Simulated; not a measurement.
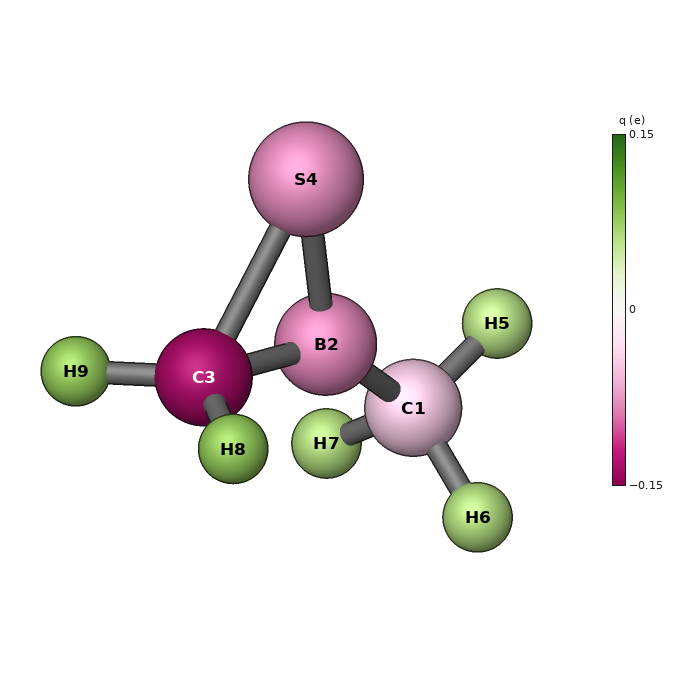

Atoms are coloured by their Mulliken charges. The geometry was computed by an optimisation with PBE-D4/def2-SVP. No frequency run is at hand to confirm it as a minimum. Properties computed with RKS PBE-D4/def2-SVP.

List the Mulliken charges.

```csv
atom,value (e)
C1,−0.04
B2,−0.08
C3,−0.13
S4,−0.08
H5,0.06
H6,0.06
H7,0.06
H8,0.08
H9,0.08
```

Mulliken values depend strongly on the basis set and can even reverse the polarity of a bond.

The run behind this (9 atoms in its input) took 11 s on 2 threads of Arm Neoverse V2. The host was shared, and the program was a development build.
